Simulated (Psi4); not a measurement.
# CsNa (NaCs) at BLYP/def2-TZVPPD (core potential)

What is the energy change on altering one bond length of CsNa (NaCs) at BLYP/def2-TZVPPD (core potential)? 

The results are computed with Psi4 1.11.

2 further runs of the same task are left out: 2 set aside as unsound or not needed.

### Step 1. The molecule

CsNa: 2 atoms, total charge 0, spin state singlet. As SMILES, `[Na][Cs]`. Geometry: relaxed at PBE0-D4/def2-TZVP.

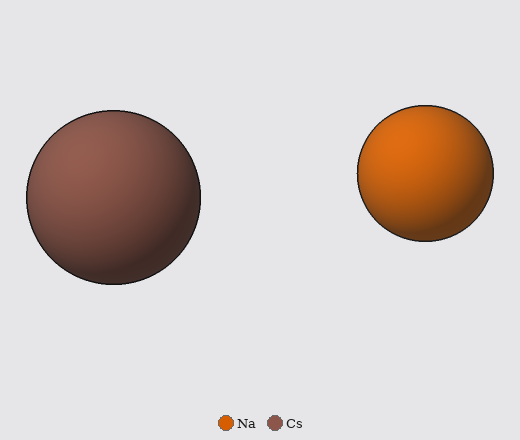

The structure, seen from a chosen angle (sodium orange, caesium brown).

### Step 2. The energy at BLYP/def2-TZVPPD (core potential)

File job.in:

```
memory 2200 MB

molecule {
  0 1
  Na     0.000000     0.000000    -0.259290
  Cs     0.000000     0.000000     3.645610
  units angstrom
  symmetry c1
  no_reorient
  no_com
}

set {
  reference            rks
  puream               true
  e_convergence        1e-09
  d_convergence        1e-08
  scf_type             pk
  dft_radial_points    99
  dft_spherical_points 590
}

energy('blyp/def2-TZVPPD')
print_variables()
```

Command:

```sh
$ psi4 -n 1 job.in job.out
```

job.out:

```text
[...]
    !!!  WARNING: ECP capability is in beta. Please check occupations closely.  !!!
[...]
  Running in c1 symmetry.
[...]
  Nuclear repulsion =   13.416103832705064
[...]
  Multiplicity = 1
[...]
  Nalpha       = 10
  Nbeta        = 10
[...]
    Number of basis functions: 74
[...]
   @RKS iter   1:  -182.35360538167632   -3.58217e-01   2.77193e-03 DIIS/ADIIS
[...]
   @RKS iter  12:  -182.40870261776530   -2.34479e-11   2.18025e-09 DIIS
[...]
    Orbital Energies [Eh]
    ---------------------
    Doubly Occupied:
       1A    -37.965402     2A     -2.032855     3A     -1.015831
       4A     -1.015635     5A     -1.015635     6A     -0.988120
       7A     -0.492988     8A     -0.492988     9A     -0.490658
      10A     -0.091847
[...]
  @RKS Final Energy:  -182.40870261776530
   => Energetics <=
    Nuclear Repulsion Energy =             13.4161038327050637
    One-Electron Energy =                -287.9256680735041414
    Two-Electron Energy =                 109.6247434247960655
    DFT Exchange-Correlation Energy =     -17.5238818017622968
    Empirical Dispersion Energy =           0.0000000000000000
    VV10 Nonlocal Energy =                  0.0000000000000000
    Total Energy =                       -182.4087026177653001
[...]
 Multipole Moments:
 ------------------------------------------------------------------------------------
     Multipole            Electronic (a.u.)      Nuclear  (a.u.)        Total (a.u.)
 ------------------------------------------------------------------------------------
 L = 1.  Multiply by 2.5417464519 to convert [e a0] to [Debye]
 Dipole X            :         -0.0000008            0.0000000           -0.0000008
 Dipole Y            :          0.0000006            0.0000000            0.0000006
 Dipole Z            :        -55.1462126           56.6129822            1.4667695
 Magnitude           :                                                    1.4667695
[...]
```

Wall time 8.4 s (1 thread of Intel Xeon at 2.50GHz (Skylake/Cascade Lake), shared host); peak memory 0.47 GiB.

### Step 3. The distorted shape: energy and gradient at BLYP/def2-TZVPPD (core potential)

File csna.py:

```python
import psi4

psi4.set_memory(2200000000)
psi4.set_num_threads(1)
psi4.set_output_file('csna.out', False)

geom = psi4.geometry("""
0 1
Na     0.000000     0.000000    -2.211790
Cs     0.000000     0.000000     3.645610
units angstrom
symmetry c1
no_reorient
no_com
""")

options = {'basis': 'def2-TZVPPD', 'puream': True, 'e_convergence': 1e-09, 'd_convergence': 1e-08, 'scf_type': 'pk', 'dft_radial_points': 99, 'dft_spherical_points': 590}
psi4.set_options(options)

E, wfn = psi4.gradient("blyp", molecule=geom, return_wfn=True)
psi4.oeprop(wfn, "WIBERG_LOWDIN_INDICES", "MAYER_INDICES", "MULLIKEN_CHARGES", title="BLYP")
print('gradient / Eh bohr^-1')
print(E.np.round(6))
print(f'energy = {wfn.energy():.10f} Eh')
for k, v in sorted(psi4.core.scalar_variables().items()):
    print(f'{k:45s} {v:18.10f}')
```

Command:

```sh
$ python csna.py
```

csna.out:

```text
[...]
    !!!  WARNING: ECP capability is in beta. Please check occupations closely.  !!!
[...]
  Running in c1 symmetry.
[...]
  Nuclear repulsion =    8.943992873344827
[...]
  Multiplicity = 1
[...]
  Nalpha       = 10
  Nbeta        = 10
[...]
    Number of basis functions: 74
[...]
   @RKS iter   1:  -182.32188264842441   -3.53313e-01   2.09905e-03 ADIIS/DIIS
[...]
   @RKS iter  16:  -182.39375085309140   -9.77707e-12   5.85289e-09 DIIS
[...]
    Orbital Energies [Eh]
    ---------------------
    Doubly Occupied:
       1A    -37.977959     2A     -2.044845     3A     -1.027680
       4A     -1.027680     5A     -1.027372     6A     -1.001412
       7A     -0.505557     8A     -0.505557     9A     -0.503803
      10A     -0.086764
[...]
  @RKS Final Energy:  -182.39375085309140
   => Energetics <=
    Nuclear Repulsion Energy =              8.9439928733448273
    One-Electron Energy =                -278.7564562215054593
    Two-Electron Energy =                 104.9148195729117532
    DFT Exchange-Correlation Energy =     -17.4961070778425309
    Empirical Dispersion Energy =           0.0000000000000000
    VV10 Nonlocal Energy =                  0.0000000000000000
    Total Energy =                       -182.3937508530914045
[...]
 Multipole Moments:
 ------------------------------------------------------------------------------------
     Multipole            Electronic (a.u.)      Nuclear  (a.u.)        Total (a.u.)
 ------------------------------------------------------------------------------------
 L = 1.  Multiply by 2.5417464519 to convert [e a0] to [Debye]
 Dipole X            :         -0.0000000            0.0000000           -0.0000000
 Dipole Y            :          0.0000000            0.0000000            0.0000000
 Dipole Z            :        -14.1953293           16.0263893            1.8310601
 Magnitude           :                                                    1.8310601
[...]
  -Total Gradient:
     Atom            X                  Y                   Z
    ------   -----------------  -----------------  -----------------
       1        0.000000000000     0.000000000000    -0.004130876963
       2       -0.000000000000    -0.000000000000     0.004132327780
[...]
  Mulliken Charges: (a.u.)
   Center  Symbol    Alpha    Beta     Spin     Total
       1    NA     5.54145  5.54145  0.00000 -0.08289
       2    CS     4.45855  4.45855  0.00000  0.08289
   Total alpha = 10.00000, Total beta = 10.00000, Total charge = -0.00000
  Mayer Bond Indices:
[...]
```

The script printed:

```text
gradient / Eh bohr^-1
[[ 0.        0.       -0.004131]
 [-0.       -0.        0.004132]]
energy = -182.3937508531 Eh
CURRENT ENERGY                                   -182.3937508531
CURRENT REFERENCE ENERGY                         -182.3937508531
DD SOLVATION ENERGY                                 0.0000000000
DFT FUNCTIONAL TOTAL ENERGY                      -182.3937508531
DFT TOTAL ENERGY                                 -182.3937508531
DFT VV10 ENERGY                                     0.0000000000
DFT XC ENERGY                                     -17.4961070778
GRID ELECTRONS ALPHA                               10.0000000212
GRID ELECTRONS BETA                                10.0000000212
GRID ELECTRONS TOTAL                               20.0000000425
NUCLEAR REPULSION ENERGY                            8.9439928733
ONE-ELECTRON ENERGY                              -278.7564562215
PCM POLARIZATION ENERGY                             0.0000000000
PE ENERGY                                           0.0000000000
SCF ITERATION ENERGY                             -182.3937508531
SCF ITERATIONS                                     16.0000000000
SCF TOTAL ENERGY                                 -182.3937508531
TWO-ELECTRON ENERGY                               104.9148195729
XC GRID RADIAL POINTS                              99.0000000000
XC GRID SPHERICAL POINTS                          590.0000000000
XC GRID TOTAL POINTS                           111273.0000000000
```

Run time: 14 s. Hardware: 1 thread of Intel Xeon at 2.50GHz (Skylake/Cascade Lake), shared host; peak memory 0.46 GiB.

### Step 4. Summary of results

At BLYP/def2-TZVPPD (core potential):

| quantity | value |
| --- | --- |
| first shape: total energy | -182.40870 Eh |
| first shape: dipole moment | 3.73 D |
| first shape: HOMO energy | -2.50 eV |
| first shape: LUMO energy | -1.59 eV |
| first shape: HOMO–LUMO gap | 0.91 eV |
| distorted shape: total energy | -182.39375 Eh |
| distorted shape: dipole moment | 4.65 D |
| distorted shape: HOMO energy | -2.36 eV |
| distorted shape: LUMO energy | -2.01 eV |
| distorted shape: HOMO–LUMO gap | 0.35 eV |
| distorted shape: largest force on an atom | 0.212 eV/Å |
| energy change with the Na1–Cs2 bond stretched from 3.905 to 5.857 Å | 0.407 eV |

**Reading.** With the Na1–Cs2 bond stretched from 3.905 to 5.857 Å the energy rises by 0.41 eV (9.4 kcal/mol). The first shape isn't relaxed at this level, so the change isn't measured from a minimum. A restricted reference can't describe the breaking bond well at this length.
